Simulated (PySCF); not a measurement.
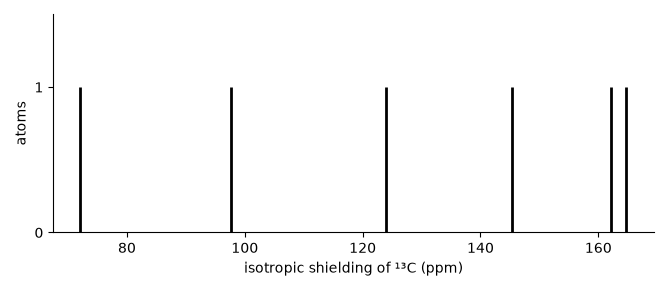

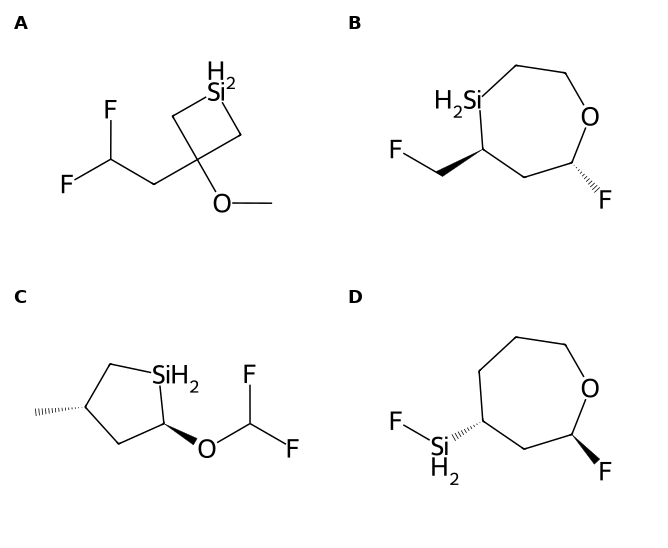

The sticks are computed shieldings of one of the molecules, for one fixed geometry (GFN2-xTB) with near-equal lines merged to their mean. Low shielding means a high chemical shift. Method: GIAO PBE0/pcSseg-1 NMR shielding, non-relativistic, gas phase (PySCF 2.14.0).

Question: Which molecule gives this pattern?

Answer: B, `FC[C@@H]1C[C@@H](F)OCC[SiH2]1`. Its 6 C atoms give lines at 72.1, 97.6, 124.0, 145.4, 162.1, 164.7 ppm.

The geometry is semi-empirical. Around Si such bond lengths and angles can be off by a tenth of an ångström or more and by several degrees, and values that hang on the shape move with them.

Timing: 4 timed runs behind this (PBE0/pcSseg-1 NMR shielding; inputs of 22 atoms) needed 2.2 to 3.1 min of wall time each, on one thread of Intel Xeon at 2.5 GHz. The hosts were shared, so the times are rough.
